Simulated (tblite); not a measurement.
Frequency calculation, with input and output: C$_{6}$H$_{15}$BNP

The run: frequency calculation of C$_{6}$H$_{15}$BNP, SMILES CCC[P+](C)(C)[BH2-]C#N. Method and program: GFN2-xTB harmonic vibrations, gas phase (tblite 0.8.0).

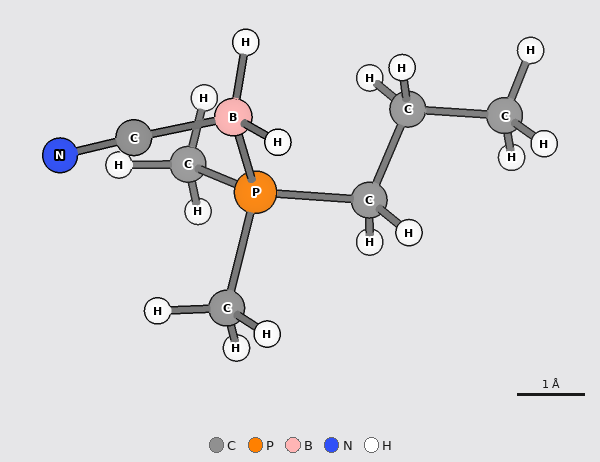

**Figure 1.** The input geometry (ball-and-stick view, seen at a tilt). Bond lengths as drawn: B–C 1.55 Å, B–H 1.19 Å, B–P 1.93 Å, C–C 1.52 to 1.53 Å, C–H 1.09 Å, C–N 1.15 Å and C–P 1.83 to 1.85 Å.

## Input file
```
{"job": {"kind": "ir", "xc": "GFN2-xTB", "basis": "xTB"}, "charge": 0, "multiplicity": 1}
C      3.360792    -0.110703     0.144939
C      1.944786    -0.270326    -0.395768
C      0.902596     0.152541     0.635284
P     -0.804728     0.116061    -0.064876
C     -1.215517    -1.663753    -0.169092
C     -1.824751     0.673701     1.348399
B     -1.164180     1.079990    -1.694984
C     -2.688724     0.815680    -1.798446
N     -3.815136     0.584204    -1.824619
H      3.561526     0.930324     0.387626
H      4.089468    -0.436925    -0.592728
H      3.496417    -0.704879     1.046558
H      1.824206     0.339488    -1.293584
H      1.779722    -1.312812    -0.677385
H      1.094112     1.182846     0.949237
H      0.950992    -0.487675     1.521109
H     -0.587950    -2.140715    -0.919510
H     -1.082925    -2.158383     0.792038
H     -2.254077    -1.746970    -0.487015
H     -1.638375     0.072483     2.237290
H     -2.872450     0.591915     1.061689
H     -1.604259     1.718741     1.560696
H     -0.908725     2.229160    -1.512565
H     -0.554556     0.565770    -2.579807
```

The first line tells a small driver script what to run in tblite; the rest is the geometry in Å.

Launch command:
```bash
OMP_NUM_THREADS=1 python <driver script> task.json out
```

## Log
```
mode    cm-1     km/mol
  1      44.2      0.86
  2      47.7      1.71
  3      61.7      3.58
  4      88.9      5.10
  5     119.9      2.99
  6     145.5      0.10
  7     163.1      0.51
  8     176.5      0.75
  9     187.1      0.36
 10     229.2      0.39
 11     236.0      0.03
 12     253.1      1.86
 13     283.9      3.26
 14     318.5      8.61
 15     340.0      3.40
 16     419.0      2.01
 17     572.8      0.16
 18     694.2      3.37
 19     719.3      0.84
 20     747.1     16.47
 21     759.1     30.98
 22     766.9     19.05
 23     817.3     31.50
 24     825.2     19.68
 25     835.8      4.88
 26     859.7     28.10
 27     903.3    119.11
 28     913.0     18.94
 29     916.2     84.98
 30     949.0      4.73
 31     988.4     35.03
 32    1014.3     41.51
 33    1082.2      5.94
 34    1112.8     13.12
 35    1164.0     37.57
 36    1212.2      0.59
 37    1218.4      1.40
 38    1266.7      0.68
 39    1314.2     10.55
 40    1319.5      6.74
 41    1337.6      0.51
 42    1417.0      1.85
 43    1418.5      0.69
 44    1429.6      3.52
 45    1435.1      6.11
 46    1437.7      0.30
 47    1443.4      6.17
 48    1488.9      0.55
 49    1502.1      4.05
 50    1503.2      2.07
 51    2340.7    164.97
 52    2442.2    150.08
 53    2444.9    128.34
 54    2931.2     20.16
 55    2945.3     11.07
 56    2971.2     34.17
 57    2986.0     13.08
 58    2992.4      0.67
 59    2995.6     18.88
 60    3005.5      3.79
 61    3009.2      9.05
 62    3009.8      5.48
 63    3015.5      8.66
 64    3029.5     46.04
 65    3037.7     36.96
 66    3045.6     31.80
```

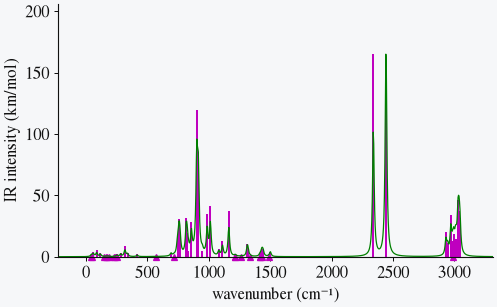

**Figure 2.** Harmonic infrared spectrum, unscaled: sticks (degenerate modes added up, dark ones marked on the axis) with a Lorentzian envelope of 16 cm⁻¹ full width, scaled to the tallest stick. 66 modes from 44 to 3046 cm⁻¹, none imaginary. The strongest line is at 2341 cm⁻¹ (165 km/mol).

## Results in brief

| quantity | value |
| --- | --- |
| outcome | converged |
| total energy | −738.7057 eV |
| zero-point energy | 123.9450 kcal/mol |
| hardware | 1 CPU thread, shared host |
| peak memory | 0.18 GiB |
